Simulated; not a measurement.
# Spin valve Ir(100) / 4 Fe(100) / 4 Ir(100) / 4 Fe(100) / Ir(100) and its spacer series, part 2 of 3

Aim: conductance with parallel and antiparallel films against the spacer's thickness, first Ir(100) / 4 Fe(100) / 4 Ir(100) / 4 Fe(100) / Ir(100).

unnamed code; plane-wave DFT, PBE, PAW files, collinear spin; ballistic transport by layer matching (Landauer), zero bias; PAW set soft_1.

So far, junction conductance per cell (G₀): step 2 (parallel, 4-layer spacer) 0.518. Also absolute magnetization (μB): step 2 21.0.

In doubt: warnings of the run leave room for a lower electronic state (step 7), so energies may not be the lowest and differences between runs may mislead.

**3. Antiparallel, 4-layer spacer, alignment antiparallel**

The second film's moments are reversed.

Contents of input.yaml:

```yaml
crystal:
  lattice:
    - [2.7148657757, 0.0, 0.0]
    - [0.0, 2.7148657757, 0.0]
    - [0.0, 0.0, 35.8189972116]
  atoms:
    - { symbol: Ir, position: [0.0, 0.0, 0.0267972326] }
    - { symbol: Ir, position: [0.5, 0.5, 0.0803916978] }
    - { symbol: Ir, position: [0.0, 0.0, 0.133986163] }
    - { symbol: Ir, position: [0.5, 0.5, 0.1875806282] }
    - { symbol: Fe, position: [0.0, 0.0, 0.2366820119], spin: 3.0 }
    - { symbol: Fe, position: [0.5, 0.5, 0.2812903141], spin: 3.0 }
    - { symbol: Fe, position: [0.0, 0.0, 0.3258986163], spin: 3.0 }
    - { symbol: Fe, position: [0.5, 0.5, 0.3705069185], spin: 3.0 }
    - { symbol: Ir, position: [0.0, 0.0, 0.4196083022] }
    - { symbol: Ir, position: [0.5, 0.5, 0.4732027674] }
    - { symbol: Ir, position: [0.0, 0.0, 0.5267972326] }
    - { symbol: Ir, position: [0.5, 0.5, 0.5803916978] }
    - { symbol: Fe, position: [0.0, 0.0, 0.6294930815], spin: -3.0 }
    - { symbol: Fe, position: [0.5, 0.5, 0.6741013837], spin: -3.0 }
    - { symbol: Fe, position: [0.0, 0.0, 0.7187096859], spin: -3.0 }
    - { symbol: Fe, position: [0.5, 0.5, 0.7633179881], spin: -3.0 }
    - { symbol: Ir, position: [0.0, 0.0, 0.8124193718] }
    - { symbol: Ir, position: [0.5, 0.5, 0.866013837] }
    - { symbol: Ir, position: [0.0, 0.0, 0.9196083022] }
    - { symbol: Ir, position: [0.5, 0.5, 0.9732027674] }
magnetization:
  spin_polarized: true
kpoints:
  mp_grid: { grid: [15, 15, 1] }
hamiltonian:
  xc: pbe
  pseudopotentials: { kind: paw, paw: { folder: soft_1 } }
scf:
  occupations: { method: fermi_dirac, width: 0.05 }
output:
  transmission:
    leads: [[0, 1]]
    kmesh: [24, 24]
    e_range: [-0.27, 0.27]
    de: 0.036
  write_potential: true
  write_density: true
  volumetric_format: npy
  elf: true
```

Command:

```console
dft run input.yaml --threads 8 --pin off --max-ram 15360MiB --backend cpu --events-out ev --progress --plain --runs-dir out
```

Numbers of over 12 decimals in the logs are rounded to 6 here.

What it wrote:

```text
[...]
Crystal: 20 atoms, lattice volume = 264.004 Å³
Basis set: ecut = 420 eV, 5259 PW (Γ)
Bands: 214, of which v1, the nominal top of the filled ones, is band 166 counted from 1 (165 counted from 0)
Symmetry: 8 space group operations
[...]
k-points: 36 of 225
[...]
Starting moments: Σ|m| = 24 μB on 8 of 20 sites
Starting magnetic order: antiferromagnet; an inversion exchanges its spin sublattices: spin-degenerate at every k-point
[...]
SCF iter   1: F=—  HF=-179084.825083 eV  |F-HF|=—  |Δ(HF+E_count)|=         —  Δρ=4.19e-2 (↑4.19e-2 ↓4.19e-2)  dr2=1.56e2  dr2_m=1.33e0  M=0.000 μB ∫|m|=20.049 μB  β_m=0.30  ethr=3.10e-3  ⟨swp⟩=4.7  Hψ=47277  notcnv=0  defer=583
[...]
SCF iter  19: F=-179085.712599 eV  HF=-179085.712599 eV  |F-HF|=4.95e-8  |Δ(HF+E_count)|=   1.54e-9  Δρ=7.52e-7 (↑7.52e-7 ↓7.51e-7)  dr2=5.00e-8  dr2_m=2.06e-10  M=-0.000 μB ∫|m|=21.254 μB  ethr=3.00e-11  ⟨swp⟩=8.0  Hψ=53063  notcnv=0
SCF 1 converged in 19 iterations: F = -179085.712599 eV  dr2 = 5.00e-8
[...]
transmission: 1153 of 11466 steps passed
transmission: 2303 of 11466 steps passed
[...]
transmission: 11466 of 11466 steps passed
SCF converged after 19 iterations
Magnetization: -0.0000 μB (166.0000 up, 166.0000 down)
Absolute magnetization: 21.2676 μB (∫|ρ↑−ρ↓|, with the PAW one-centre terms)
[...]
Per-site moments (μB) at R_I (Å): [(0.014089, 1.119882), (0.0090523, 1.119882), (-0.083206, 1.119882), (0.085134, 1.073966), (2.379518, 1.030284), (2.533146, 1.030284), (2.538891, 1.030284), (2.398365, 1.030284), (0.067195, 1.073966), (-0.077116, 1.119882), (0.077116, 1.119882), (-0.067195, 1.073966), (-2.398365, 1.030284), (-2.538891, 1.030284), (-2.533146, 1.030284), (-2.379518, 1.030284), (-0.085134, 1.073966), (0.083206, 1.119882), (-0.00905231, 1.119882), (-0.014089, 1.119882)]
Free energy (F): -179085.712599 eV
[...]
Internal energy: -179085.564187 eV  (E = F + TS)
E sigma→0 (E₀):  -179085.638393 eV
Entropy (-TS):   -0.148411 eV (-7.421 meV/atom)
Fermi energy:    22.900900 eV
[...]
--- Band table (eV; the first three rows and the last of 72) ---
  k-point 0 ↑: bands = [... 162 lower, 22.4415, 22.4937, 22.4937, 22.5833, 22.6125, 22.7691, 22.7691, 22.9469, ... 44 higher]
  k-point 1 ↑: bands = [... 162 lower, 22.3926, 22.5003, 22.5674, 22.6268, 22.6537, 22.6826, 22.7102, 22.8523, ... 44 higher]
  k-point 2 ↑: bands = [... 162 lower, 22.2753, 22.3427, 22.4192, 22.5043, 22.6311, 22.7086, 22.7391, 22.7447, ... 44 higher]
  k-point 35 ↓: bands = [... 162 lower, 24.2872, 24.2927, 24.3117, 24.3381, 24.3500, 24.3633, 24.4508, 24.4560, ... 44 higher]
--- Transmission ---
  basis      : 69 plane waves across, 63 finite elements along
  points     : 91, standing for a mesh of 24 x 24
[...]
filled         : 7.5 meV over the level at which it is neutral
    channels       : 2.048611e0 up, 2.055556e0 down
[...]
slowest decay  : 0.0202 /Å at (0.4583, 0.2917)
  junction   : crystal 0 to crystal 0, 0.70 to 34.60 Å
    transmission   : 2.671751e-1 up, 2.656271e-1 down
[...]
resistance     : 3.0616e-3 Ω µm² beyond half of each lead's own
```

Run time: 5.1 min. Hardware: 8 threads of Intel Xeon at 2.70GHz, shared host; peak memory 4.3 GiB.

Numbers from this step:

```yaml
free_energy: -179085.7126 eV
energy_at_zero_smearing: -179085.6384 eV
fermi_energy: 22.90 eV
absolute_magnetization: 21.27 μB
step_of_the_lead_s_potential: 15.6 meV
estimated_errors_of_the_lead_s_conductance: 0, 7.6, 0.1 % (band edges, k-mesh, distance from neutral)
lead_conductance_per_cell: 2.026 G₀
conductance_of_the_junction: 2.83e14 S/m²
junction_conductance_per_cell: 0.2694 G₀
estimated_errors_of_the_junction_s_conductance: 0.9, 0.1, 12.6, 55.2, 0.1 % (energy step, band edges, k-mesh, leads' steps, distance from neutral)
area_resistance_that_the_stack_adds_contact_term_taken_off_spin_by_spin: 3.062 fΩ m²
```

Per spin. Table of transmission, zone mean by energy, zero at the Fermi level:

```tsv
energy (eV)	T up	T down
-0.270	0.292	0.292
-0.234	0.249	0.248
-0.198	0.277	0.277
-0.162	0.300	0.299
-0.126	0.309	0.308
-0.090	0.271	0.271
-0.054	0.272	0.272
-0.018	0.254	0.254
0.018	0.267	0.266
0.054	0.285	0.286
0.090	0.273	0.273
0.126	0.286	0.286
0.162	0.299	0.299
0.198	0.309	0.309
0.234	0.318	0.318
0.270	0.329	0.329
```

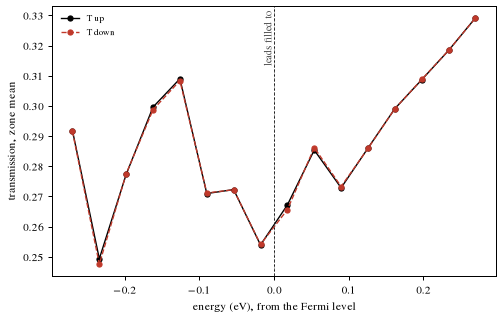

Transmission, zone mean against energy.

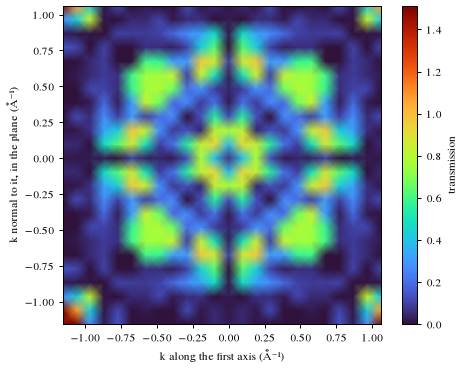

Transmission over k1 and k2. At -0.0180 eV from the Fermi level (the log's summary may quote the solved energy on the other side of it), spin up.

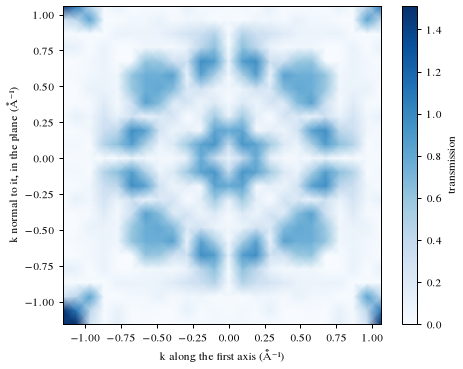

Transmission over k1 and k2. At -0.0180 eV from the Fermi level (the log's summary may quote the solved energy on the other side of it), spin down.

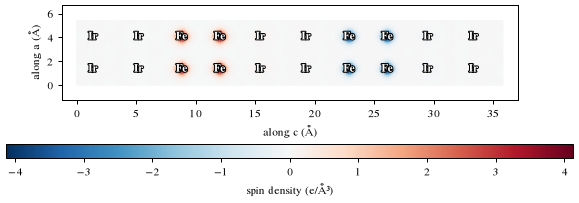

Spin density in the ca plane at fractional y = 0.000, with atoms of Ir and Fe within 0.2 Å of it. The map starts off the cell's origin, so that atoms lie inside it.

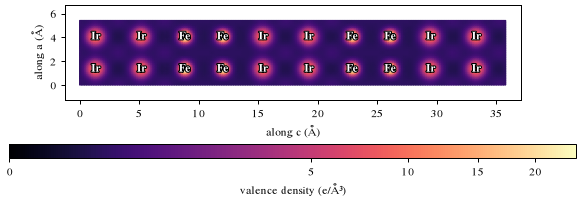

Valence density in the ca plane at fractional y = 0.000, with atoms of Ir and Fe within 0.2 Å of it. It is the smooth field of the valence electrons, not physical close to the nuclei. The map starts off the cell's origin, so that atoms lie inside it. The colour scale is stretched toward low values.

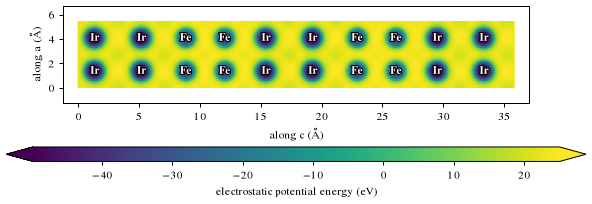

Electrostatic potential energy in the ca plane at fractional y = 0.000, with atoms of Ir and Fe within 0.2 Å of it. With pseudopotentials it is smooth inside the atoms' cores, unlike the true potential. The map starts off the cell's origin, so that atoms lie inside it.

The conductance of the junction is 2.8e14 S/m², 48 % under the 5.4e14 S/m² of the last finished run. The estimate from the leads' steps, 55 %, is larger still.

**4. Magnetoresistance, 4-layer spacer**

This step: plane-wave DFT, PBE, PAW files, collinear spin; ballistic transport by layer matching (Landauer), zero bias; (parallel - antiparallel) / antiparallel conductance; PAW set soft_1.

This step gave:

| Property | Result |
| --- | --- |
| parallel | 5.44e14 |
| antiparallel | 2.83e14 |
| magnetoresistance | 92.26 % |

Parallel films pass 0.544 and antiparallel ones 0.283×10¹⁵ S/m², a magnetoresistance of 92 %: one spin passes both films easily only when they are parallel.

**5. Coupling energy, 4-layer spacer**

This step: plane-wave DFT, PBE, PAW files, collinear spin; ballistic transport by layer matching (Landauer), zero bias; (E parallel - E antiparallel) / 2A, printed in mJ/m^2; PAW set soft_1.

This step gave:

| Item | Value |
| --- | --- |
| E parallel less E antiparallel | 0.02888 eV |
| coupling of the two films | 31.39 mJ/m² |

The antiparallel state lies lower, by 29 meV per cell.

**6. Parallel, 5-layer spacer, spacer layers 5**

The spacer grows to 5 layers, parallel moments first.

This step: plane-wave DFT, PBE, PAW files, collinear spin; ballistic transport by layer matching (Landauer), zero bias; PAW set soft_1.

System of this step: Ir(100) / 4 Fe(100) / 5 Ir(100) / 4 Fe(100) / Ir(100). The cell holds 22 atoms: 14 Ir and 8 Fe. Cell: a = 2.715 Å, b = 2.715 Å, c = 39.658 Å, α = 90.0°, β = 90.0°, γ = 90.0°. It derives from Ir and Fe. Regions: lead, 9 atoms (9 Ir); films, 13 atoms (8 Fe and 5 Ir). The structure is stacked along c, and the current runs across the ab planes.

Contents of input.yaml:

```yaml
crystal:
  lattice:
    - [2.7148657757, 0.0, 0.0]
    - [0.0, 2.7148657757, 0.0]
    - [0.0, 0.0, 39.6583972116]
  atoms:
    - { symbol: Ir, position: [0.0, 0.0, 0.0242029448] }
    - { symbol: Ir, position: [0.5, 0.5, 0.0726088345] }
    - { symbol: Ir, position: [0.0, 0.0, 0.1210147242] }
    - { symbol: Ir, position: [0.5, 0.5, 0.1694206139] }
    - { symbol: Fe, position: [0.0, 0.0, 0.2137684052], spin: 3.0 }
    - { symbol: Fe, position: [0.5, 0.5, 0.2540580983], spin: 3.0 }
    - { symbol: Fe, position: [0.0, 0.0, 0.2943477914], spin: 3.0 }
    - { symbol: Fe, position: [0.5, 0.5, 0.3346374844], spin: 3.0 }
    - { symbol: Ir, position: [0.0, 0.0, 0.3789852758] }
    - { symbol: Ir, position: [0.5, 0.5, 0.4273911655] }
    - { symbol: Ir, position: [0.0, 0.0, 0.4757970552] }
    - { symbol: Ir, position: [0.5, 0.5, 0.5242029448] }
    - { symbol: Ir, position: [0.0, 0.0, 0.5726088345] }
    - { symbol: Fe, position: [0.5, 0.5, 0.6169566259], spin: 3.0 }
    - { symbol: Fe, position: [0.0, 0.0, 0.657246319], spin: 3.0 }
    - { symbol: Fe, position: [0.5, 0.5, 0.697536012], spin: 3.0 }
    - { symbol: Fe, position: [0.0, 0.0, 0.7378257051], spin: 3.0 }
    - { symbol: Ir, position: [0.5, 0.5, 0.7821734965] }
    - { symbol: Ir, position: [0.0, 0.0, 0.8305793861] }
    - { symbol: Ir, position: [0.5, 0.5, 0.8789852758] }
    - { symbol: Ir, position: [0.0, 0.0, 0.9273911655] }
    - { symbol: Ir, position: [0.5, 0.5, 0.9757970552] }
magnetization:
  spin_polarized: true
kpoints:
  mp_grid: { grid: [15, 15, 1] }
hamiltonian:
  xc: pbe
  pseudopotentials: { kind: paw, paw: { folder: soft_1 } }
scf:
  occupations: { method: fermi_dirac, width: 0.05 }
output:
  transmission:
    leads: [[0, 1]]
    kmesh: [24, 24]
    e_range: [-0.27, 0.27]
    de: 0.036
  write_potential: true
  write_density: true
  volumetric_format: npy
```

What it wrote:

```text
[...]
Crystal: 22 atoms, lattice volume = 292.302 Å³
Basis set: ecut = 420 eV, 5825 PW (Γ)
Bands: 234, of which v1, the nominal top of the filled ones, is band 183 counted from 1 (182 counted from 0)
Symmetry: 16 space group operations
[...]
k-points: 36 of 225
[...]
Starting moments: Σ|m| = 24 μB on 8 of 22 sites
[...]
points     : 91, standing for a mesh of 24 x 24
[...]
filled         : 11.2 meV over the level at which it is neutral
    channels       : 2.048611e0 up, 2.055556e0 down
[...]
slowest decay  : 0.0204 /Å at (0.4583, 0.2917)
  junction   : crystal 0 to crystal 0, -0.70 to 37.04 Å
    transmission   : 6.430488e-1 up, 3.460638e-1 down
[...]
resistance     : 1.4213e-3 Ω µm² beyond half of each lead's own
[key lines of the parts left out:]
SCF converged after 20 iterations
Magnetization: 19.4581 μB (192.7291 up, 173.2709 down)
Free energy (F): -202959.370014 eV
Fermi energy:    23.185814 eV
```

Wall time 5.1 min (8 threads); peak memory 4.9 GiB; 30 min of CPU time.

This step gave:

- free energy: -202959.3700 eV
- energy at zero smearing: -202959.2922 eV
- Fermi energy: 23.19 eV
- magnetization: 19.46 μB
- absolute magnetization: 21.23 μB
- step of the lead's potential: 7.3 meV
- estimated errors of the lead's conductance: 0, 7.6, 0.2 % (band edges, k-mesh, distance from neutral)
- lead conductance per cell: 2.027 G₀
- conductance of the junction: 5.17e14 S/m²
- junction conductance per cell: 0.4919 G₀
- estimated errors of the junction's conductance: 0.3, 0.1, 9.4, 7.8, 0.5 % (energy step, band edges, k-mesh, leads' steps, distance from neutral)
- area resistance that the stack adds (contact term taken off, spin by spin): 1.421 fΩ m²

Per spin. The transmission, zone mean by energy, zero at the Fermi level:

```tsv
energy (eV)	T up	T down
-0.270	0.636	0.328
-0.234	0.597	0.307
-0.198	0.624	0.325
-0.162	0.564	0.326
-0.126	0.559	0.339
-0.090	0.545	0.335
-0.054	0.582	0.346
-0.018	0.630	0.376
0.018	0.643	0.346
0.054	0.629	0.363
0.090	0.642	0.381
0.126	0.600	0.420
0.162	0.636	0.414
0.198	0.622	0.401
0.234	0.705	0.391
0.270	0.691	0.406
```

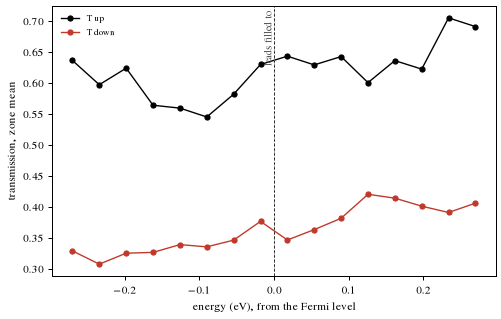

Transmission, zone mean against energy.

The conductance of the junction is 5.2e14 S/m², 1.8 times the 2.8e14 S/m² of the last finished run.

**7. Antiparallel, 5-layer spacer, spacer layers 5, alignment antiparallel**

The second film's moments are reversed.

input.yaml: that of step 6 with these lines changed.

```diff
@@ -19,6 +19,6 @@
     - { symbol: Ir, position: [0.0, 0.0, 0.5726088345] }
-    - { symbol: Fe, position: [0.5, 0.5, 0.6169566259], spin: 3.0 }
-    - { symbol: Fe, position: [0.0, 0.0, 0.657246319], spin: 3.0 }
-    - { symbol: Fe, position: [0.5, 0.5, 0.697536012], spin: 3.0 }
-    - { symbol: Fe, position: [0.0, 0.0, 0.7378257051], spin: 3.0 }
+    - { symbol: Fe, position: [0.5, 0.5, 0.6169566259], spin: -3.0 }
+    - { symbol: Fe, position: [0.0, 0.0, 0.657246319], spin: -3.0 }
+    - { symbol: Fe, position: [0.5, 0.5, 0.697536012], spin: -3.0 }
+    - { symbol: Fe, position: [0.0, 0.0, 0.7378257051], spin: -3.0 }
     - { symbol: Ir, position: [0.5, 0.5, 0.7821734965] }
```

What it wrote:

```text
[...]
Crystal: 22 atoms, lattice volume = 292.302 Å³
Basis set: ecut = 420 eV, 5825 PW (Γ)
Bands: 234, of which v1, the nominal top of the filled ones, is band 183 counted from 1 (182 counted from 0)
Symmetry: 8 space group operations
[...]
k-points: 36 of 225
[...]
Starting moments: Σ|m| = 24 μB on 8 of 22 sites
[...]
points     : 91, standing for a mesh of 24 x 24
[...]
filled         : 8.3 meV over the level at which it is neutral
    channels       : 2.048611e0 up, 2.055556e0 down
[...]
slowest decay  : 0.0204 /Å at (0.4583, 0.2917)
  junction   : crystal 0 to crystal 0, -0.70 to 37.04 Å
    transmission   : 2.684414e-1 up, 2.685983e-1 down
[...]
resistance     : 2.9408e-3 Ω µm² beyond half of each lead's own
[key lines of the parts left out:]
SCF converged after 20 iterations
Magnetization: -0.0000 μB (183.0000 up, 183.0000 down)
Free energy (F): -202959.347033 eV
Fermi energy:    23.181651 eV
```

The job ended after 6 min (8 threads; peak memory 5.1 GiB; 38 min of CPU time).

Numbers from this step:

* free energy: -202959.3470 eV
* energy at zero smearing: -202959.2631 eV
* Fermi energy: 23.18 eV
* absolute magnetization: 21.18 μB
* step of the lead's potential: 4.5 meV
* estimated errors of the lead's conductance: 0, 7.6, 0.1 % (band edges, k-mesh, distance from neutral)
* lead conductance per cell: 2.026 G₀
* conductance of the junction: 2.93e14 S/m²
* junction conductance per cell: 0.2789 G₀
* estimated errors of the junction's conductance: 0.3, 0, 12.2, 7.1, 0.1 % (energy step, band edges, k-mesh, leads' steps, distance from neutral)
* area resistance that the stack adds (contact term taken off, spin by spin): 2.941 fΩ m²

Per spin. The transmission, zone mean, T up = T down by energy, zero at the Fermi level:

```tsv
energy (eV)	transmission, zone mean, T up = T down
-0.270	0.301
-0.234	0.294
-0.198	0.335
-0.162	0.299
-0.126	0.302
-0.090	0.294
-0.054	0.294
-0.018	0.267
0.018	0.268
0.054	0.301
0.090	0.299
0.126	0.307
0.162	0.310
0.198	0.302
0.234	0.310
0.270	0.330
```

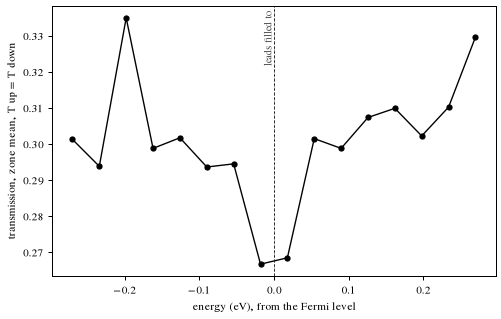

Transmission, zone mean, T up = T down, plotted against energy.

The conductance of the junction is 2.9e14 S/m², 43 % under the 5.2e14 S/m² of the last finished run.

**8. Magnetoresistance, 5-layer spacer**

This step: plane-wave DFT, PBE, PAW files, collinear spin; ballistic transport by layer matching (Landauer), zero bias; (parallel - antiparallel) / antiparallel conductance; PAW set soft_1.

Numbers from this step:

```yaml
parallel: 5.17e14
antiparallel: 2.93e14
magnetoresistance: 76.37 %
```

Parallel films pass 0.517 and antiparallel ones 0.293×10¹⁵ S/m², a magnetoresistance of 76 %: one spin passes both films easily only when they are parallel.

**9. Coupling energy, 5-layer spacer**

This step: plane-wave DFT, PBE, PAW files, collinear spin; ballistic transport by layer matching (Landauer), zero bias; (E parallel - E antiparallel) / 2A, printed in mJ/m^2; PAW set soft_1.

Numbers from this step:

```
E parallel less E antiparallel : -0.02906 eV
coupling of the two films      : -31.58 mJ/m²
```

The parallel state lies lower, by 29 meV per cell.

[end of part 2 of 3]

[Logs are printed without paths, hosts, clocks, repeated set-up lines and the standing remarks that a program may print on its own settings, such as how far it seeks lower states.]

[Hosts, paths, dates, database ids (printed as entryN), source tags and the programs' standing remarks are cut or masked in the printed files.]
